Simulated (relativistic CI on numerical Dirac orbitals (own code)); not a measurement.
Ru⁵⁺: relativistic CI calculation

Ru⁵⁺. Computed at this level: Dirac-Coulomb-Breit CI, KLI orbitals optimised for each configuration, model QED (radiative potential, 1s self-energy scaled to tabulated hydrogen-like ionisation energies), valence Slater integrals scaled by 0.9, multiplet model of core-to-valence dipole absorption in a parametric crystal field (relativistic CI on numerical Dirac orbitals, in-house).

## Input
```
atom Ru  Z=44  charge=5  electrons=39
nucleus A=102  rms_radius_fm=4.4809
hamiltonian dirac-coulomb  breit=on  qed=on  c_scale=1
orbitals kli  potential=per-configuration
slater_scale 0.9
correlation none
mixing on
configurations
  [Kr] 4d3
  [Ne] 3s2 3p5 3d10 4s2 4p6 4d4
end
absorption M2,3 T=80 lorentz=2 gauss=0.4
crystal_field D4h 10Dq=45200 Ds=3000 Dt=300
```

Hardware: 1 CPU thread, shared host.

The program writes its results to a structured record and prints no log; tables and figures of this report are taken from that record.

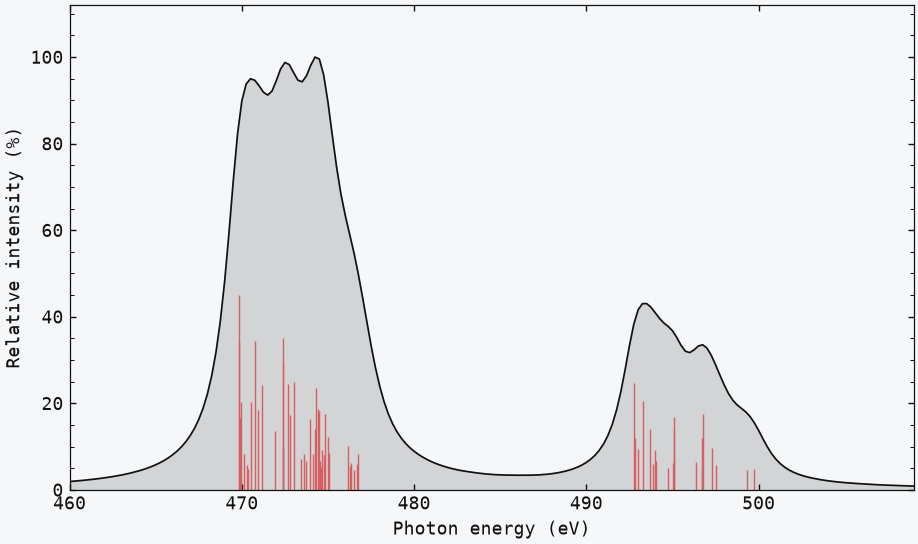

*M₂,₃ X-ray absorption of Ru⁵⁺, [Kr] 4d³, in a field of D4h symmetry with 10Dq = 45,200, Ds = 3,000, Dt = 300 cm⁻¹. Sticks are the strongest transitions, on a scale of their own. Multiplet model: relativistic Dirac–Coulomb–Breit theory, one configuration a step, Slater integrals scaled by 0.9, 80 K, Voigt broadening (Lorentzian 2 eV, Gaussian 0.4 eV full widths), computed with a radial Dirac CI code.*

The main maxima lie at 470.6 eV (95), 472.6 eV (99), 474.3 eV (100), 493.4 eV (43) and 496.7 eV (34), heights in % of the largest; the centroid is at 478.9 eV. The lower edge holds 0.73 of the intensity (branching ratio, edges parted at 486 eV, split at the minimum of the curve and uncertain by about 0.02), and the core spin-orbit splitting of the orbitals is 22.7 eV. The ground state has S = 1.50.

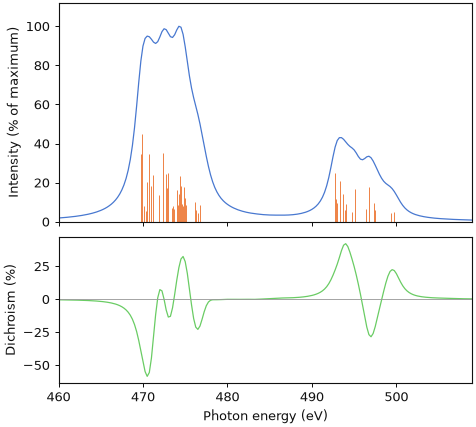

*Dichroism is for the ground state at zero temperature, magnetised by an exchange field of 10 meV on Sz.*

The ground state has S = 1.50. The circular dichroism (Δm = −1 less Δm = +1) is largest at 470.5 eV, −58 % of the isotropic maximum; its integrals over the lower and upper edge are −0.035 and 0.038 of the sum over the three polarisations. The magnetised ground state has ⟨Lz⟩ = 0.13 and ⟨Sz⟩ = −1.49.

## Summary

- outcome: converged
- CPU time: 1.4 s

## Remarks

Limits: free-ion energies, so absolute edge positions are off by a few eV from solids.
